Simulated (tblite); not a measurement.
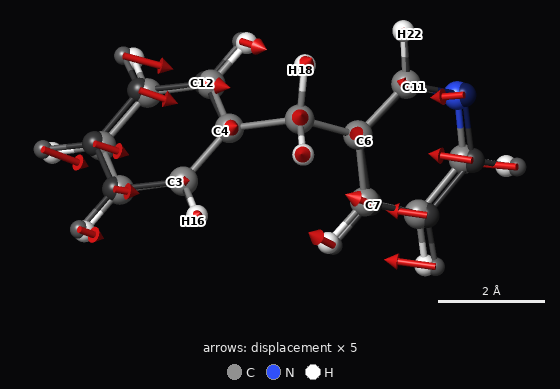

This is a relaxation of C12H11N. The starting structure is drawn faded, the final one solid; red arrows show the displacements, 5 times their true length. The two geometries are superimposed by the best rigid fit.

Style: ball-and-stick. Shown from a free direction.

Level of theory: tblite 0.8.0, GFN2-xTB geometry optimisation, gas phase. 

### What did the optimiser do to the structure, and how much energy did it gain?

After 59 geometry steps the energy has fallen by 0.143 eV. The largest move after the best rigid fit is that of an H atom, 0.23 Å. Largest moves by element: H 0.23 Å, C 0.18 Å, N 0.14 Å. Some distances before and after: C–N 1.355 → 1.321 Å, C–C 1.416 → 1.385 Å, C–H 1.106 → 1.081 Å, C–C 1.520 → 1.507 Å. Among the angles between lasting bonds that change: C–C–C 113.3° → 109.8°, H–C–H 105.4° → 108.4°.

Timing: the GFN2-xTB geometry optimisation behind this (24 atoms in its input) took 0.95 s of wall time on 2 threads of Intel Xeon Platinum 8259CL, with a peak memory of 0.18 GiB. The host was shared with other jobs.
